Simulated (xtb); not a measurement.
# GFN2-xTB run of CH3BI (SMILES C[B]I)

Aim: the electronic atomisation energy of CH3BI at GFN2-xTB, from 5 runs. 

The calculation is run with xtb 6.7.1.

6 further runs of the same task are left out: 6 set aside as unsound or not needed.

### Step 1. Starting point

CH3BI: 6 atoms, total charge 0, spin state doublet. SMILES: `C[B]I`. The shape is that of a PBE0-D4/def2-TZVP optimisation.

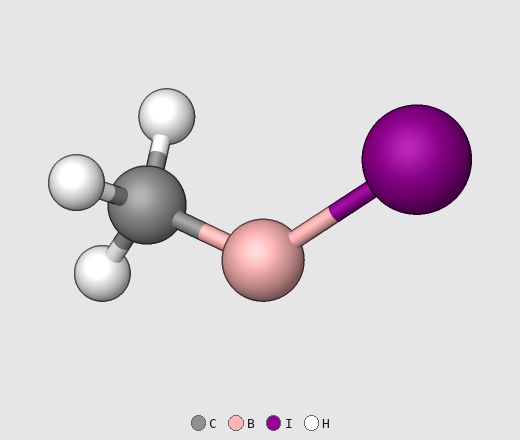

The structure, seen from a chosen angle (carbon grey, boron pink, iodine purple, hydrogen white).

### Step 2. Energy and forces at GFN2-xTB

Contents of coord:

```
$coord angs
    -0.3525000     0.3479000    -0.3264000  C
     0.1163000    -1.0396000     0.1523000  B
     1.7808000    -1.4797000     1.3568000  I
    -1.0085000     0.7399000     0.4644000  H
     0.4601000     1.0688000    -0.4565000  H
    -0.9540000     0.2988000    -1.2369000  H
$end
```

Command:

```sh
$ xtb coord --grad --json -u 1 | tee out.txt
```

The log of the run (excerpt; [...] marks lines left out):

```text
* xtb version 6.7.1
[...]
          :  # basis functions                  21          :
[...]
          :  # electrons                        17          :
[...]
          :  Hamiltonian                  GFN2-xTB          :
[...]
          :  net charge                          0          :
          :  unpaired electrons                  1          :
[...]
   *** convergence criteria satisfied after 13 iterations ***
[...]
         ::                     SUMMARY                     ::
         :::::::::::::::::::::::::::::::::::::::::::::::::::::
         :: total energy              -8.644867675009 Eh    ::
         :: gradient norm              0.016200737224 Eh/a0 ::
         :: HOMO-LUMO gap              1.225929154129 eV    ::
         ::.................................................::
         :: SCC energy                -8.719139614786 Eh    ::
         :: -> isotropic ES            0.018148562653 Eh    ::
         :: -> anisotropic ES          0.000884589860 Eh    ::
         :: -> anisotropic XC         -0.000429365228 Eh    ::
         :: -> dispersion             -0.002788805643 Eh    ::
         :: repulsion energy           0.074271939777 Eh    ::
         :: add. restraining           0.000000000000 Eh    ::
         :: total charge               0.000000000000 e     ::
         :::::::::::::::::::::::::::::::::::::::::::::::::::::
[...]
         9        1.0000           -0.2992499              -8.1430 (HOMO)
        10                         -0.2541978              -6.9171 (LUMO)
[...]
     #   Z          covCN         q      C6AA      α(0)
     1   6 C        3.697    -0.187    24.348     7.058
     2   5 B        1.791     0.225    37.319    12.871
     3  53 I        0.911    -0.189   385.923    33.913
     4   1 H        0.923     0.059     2.211     2.326
     5   1 H        0.924     0.049     2.337     2.391
     6   1 H        0.924     0.042     2.418     2.432
[...]
     #   Z sym  total        # sym  WBO       # sym  WBO       # sym  WBO
 ---------------------------------------------------------------------------
     1   6 C    3.972 --     2 B    1.114     6 H    0.969     5 H    0.953
                             4 H    0.934
     2   5 B    2.489 --     3 I    1.266     1 C    1.114
     3  53 I    1.289 --     2 B    1.266
     4   1 H    0.997 --     1 C    0.934
     5   1 H    0.997 --     1 C    0.953
     6   1 H    0.998 --     1 C    0.969
 ---------------------------------------------------------------------------
[...]
molecular dipole:
                 x           y           z       tot (Debye)
 q only:       -0.607       0.167      -0.393
   full:       -0.914       0.629      -0.624       3.234
molecular quadrupole (traceless):
[...]
          | TOTAL ENERGY               -8.644867675009 Eh   |
          | GRADIENT NORM               0.016200737224 Eh/α |
          | HOMO-LUMO GAP               1.225929154129 eV   |
           -------------------------------------------------
[...]
```

Standard error:

```text
normal termination of xtb
```

Wall time 0.04 s (1 thread of Intel Xeon Platinum 8375C at 2.90GHz (Ice Lake), shared host).

### Step 3. The B atom: a single-point energy at GFN2-xTB

Contents of input.xyz:

```xyz
1

B      0.00000     0.00000     0.00000
```

Command:

```sh
$ xtb -u 1 -P 1 -- input.xyz | tee xtb.out
```

The log of the run (excerpt; [...] marks lines left out):

```text
* xtb version 6.7.1
[...]
          :  # basis functions                   4          :
[...]
          :  # electrons                         3          :
[...]
          :  Hamiltonian                  GFN2-xTB          :
[...]
          :  net charge                          0          :
          :  unpaired electrons                  1          :
[...]
   *** convergence criteria satisfied after 3 iterations ***
[...]
         ::                     SUMMARY                     ::
         :::::::::::::::::::::::::::::::::::::::::::::::::::::
         :: total energy              -0.952436614164 Eh    ::
         :: gradient norm              0.000000000000 Eh/a0 ::
         :: HOMO-LUMO gap              0.000000000000 eV    ::
         ::.................................................::
         :: SCC energy                -0.952436614164 Eh    ::
         :: -> isotropic ES            0.000000000000 Eh    ::
         :: -> anisotropic ES          0.000000000000 Eh    ::
         :: -> anisotropic XC          0.000000000000 Eh    ::
         :: -> dispersion              0.000000000000 Eh    ::
         :: repulsion energy           0.000000000000 Eh    ::
         :: add. restraining           0.000000000000 Eh    ::
         :: total charge              -0.000000000000 e     ::
         :::::::::::::::::::::::::::::::::::::::::::::::::::::
[...]
         2        0.3333           -0.2726433              -7.4190 (HOMO)
         3        0.3333           -0.2726433              -7.4190 (LUMO)
[...]
     #   Z          covCN         q      C6AA      α(0)
     1   5 B        0.000    -0.000   108.208    22.098
 Mol. C6AA /au·bohr⁶  :        108.208418
 Mol. C8AA /au·bohr⁸  :       4311.715477
 Mol. α(0) /au        :         22.097810
[...]
molecular dipole:
                 x           y           z       tot (Debye)
 q only:        0.000       0.000       0.000
   full:        0.000       0.000       0.000       0.000
molecular quadrupole (traceless):
[...]
          | TOTAL ENERGY               -0.952436614164 Eh   |
          | GRADIENT NORM               0.000000000000 Eh/α |
          | HOMO-LUMO GAP               0.000000000000 eV   |
           -------------------------------------------------
[...]
```

Standard error:

```text
normal termination of xtb
```

Run time: 0.052 s. Hardware: 1 thread of Intel Xeon Platinum 8375C at 2.90GHz (Ice Lake), shared host.

### Step 4. The C atom: the energy at GFN2-xTB

Contents of input.inp:

```
$chrg 0
$spin 2
$end
```

Contents of input.xyz:

```xyz
1
C
C      0.00000     0.00000     0.00000
```

Command:

```sh
$ xtb input.xyz -I input.inp --gfn 2 --scc > input.out
```

The log of the run (excerpt; [...] marks lines left out):

```text
* xtb version 6.7.1
[...]
          :  # basis functions                   4          :
[...]
          :  # electrons                         4          :
[...]
          :  Hamiltonian                  GFN2-xTB          :
[...]
          :  net charge                          0          :
          :  unpaired electrons                  2          :
[...]
   *** convergence criteria satisfied after 45 iterations ***
[...]
         ::                     SUMMARY                     ::
         :::::::::::::::::::::::::::::::::::::::::::::::::::::
         :: total energy              -1.793296371365 Eh    ::
         :: gradient norm              0.000000000000 Eh/a0 ::
         :: HOMO-LUMO gap              0.000000000000 eV    ::
         ::.................................................::
         :: SCC energy                -1.793296371365 Eh    ::
         :: -> isotropic ES           -0.025000000000 Eh    ::
         :: -> anisotropic ES          0.000000000000 Eh    ::
         :: -> anisotropic XC          0.000000000000 Eh    ::
         :: -> dispersion              0.000000000000 Eh    ::
         :: repulsion energy           0.000000000000 Eh    ::
         :: add. restraining           0.000000000000 Eh    ::
         :: total charge               0.000000000000 e     ::
         :::::::::::::::::::::::::::::::::::::::::::::::::::::
[...]
         3        0.6667           -0.4732266             -12.8772 (HOMO)
         4        0.6667           -0.4732266             -12.8772 (LUMO)
[...]
     #   Z          covCN         q      C6AA      α(0)
     1   6 C        0.000     0.000    49.264    12.336
 Mol. C6AA /au·bohr⁶  :         49.263764
 Mol. C8AA /au·bohr⁸  :       1424.793668
 Mol. α(0) /au        :         12.336204
[...]
molecular dipole:
                 x           y           z       tot (Debye)
 q only:        0.000       0.000       0.000
   full:        0.000       0.000       0.000       0.000
molecular quadrupole (traceless):
[...]
          | TOTAL ENERGY               -1.793296371365 Eh   |
          | GRADIENT NORM               0.000000000000 Eh/α |
          | HOMO-LUMO GAP               0.000000000000 eV   |
           -------------------------------------------------
[...]
```

Standard error:

```text
normal termination of xtb
```

Wall time 0.035 s (1 thread of Intel Xeon Platinum 8375C at 2.90GHz (Ice Lake), shared host).

### Step 5. The H atom: the energy at GFN2-xTB

Contents of geom.xyz:

```xyz
1
start
H      0.00000     0.00000     0.00000
```

Run the same way, it converges to -0.39348 Eh (log not shown).

### Step 6. The I atom: the energy at GFN2-xTB

Contents of input.xyz:

```xyz
1
start
I      0.00000000     0.00000000     0.00000000
```

Run the same way, it converges to -3.77963 Eh (log not shown).

### Step 7. What came out

At GFN2-xTB:

| quantity | value |
| --- | --- |
| molecule: total energy | -8.64487 Eh |
| molecule: dipole moment | 3.23 D |
| molecule: HOMO energy (partly filled) | -8.14 eV |
| molecule: LUMO energy | -6.92 eV |
| molecule: dispersion energy | -7.32 kJ/mol |
| molecule: largest force on an atom | 0.658 eV/Å |
| molecule: mean polarisability (D4 model) | 61.0 bohr³ |
| B atom: total energy | -0.95244 Eh |
| B atom: dipole moment | 0.00 D |
| B atom: HOMO energy (partly filled) | -7.42 eV |
| B atom: LUMO energy | -7.42 eV |
| B atom: mean polarisability (D4 model) | 22.1 bohr³ |
| C atom: total energy | -1.79330 Eh |
| C atom: dipole moment | 0.00 D |
| C atom: HOMO energy (partly filled) | -12.88 eV |
| C atom: LUMO energy | -12.88 eV |
| C atom: mean polarisability (D4 model) | 12.3 bohr³ |
| H atom: total energy | -0.39348 Eh |
| H atom: dipole moment | 0.00 D |
| H atom: HOMO energy (partly filled) | -10.71 eV |
| H atom: mean polarisability (D4 model) | 5.0 bohr³ |
| I atom: total energy | -3.77963 Eh |
| I atom: dipole moment | 0.00 D |
| I atom: HOMO energy (partly filled) | -12.18 eV |
| I atom: LUMO energy | -0.27 eV |
| I atom: mean polarisability (D4 model) | 32.5 bohr³ |
| electronic atomisation energy | 25.553 eV |

The method runs without spin polarisation, so open shells lack the exchange term that lowers high spin: such energies come out too high. The largest force (molecule) is 0.66 eV/Å: the shape isn't a stationary point for this species at this level. Taking the molecule apart into free atoms costs 25.55 eV (2465 kJ/mol), before zero-point energy and without spin-orbit coupling. Tight-binding and semi-empirical models aren't fitted to free atoms, so this value can be far from the true one.
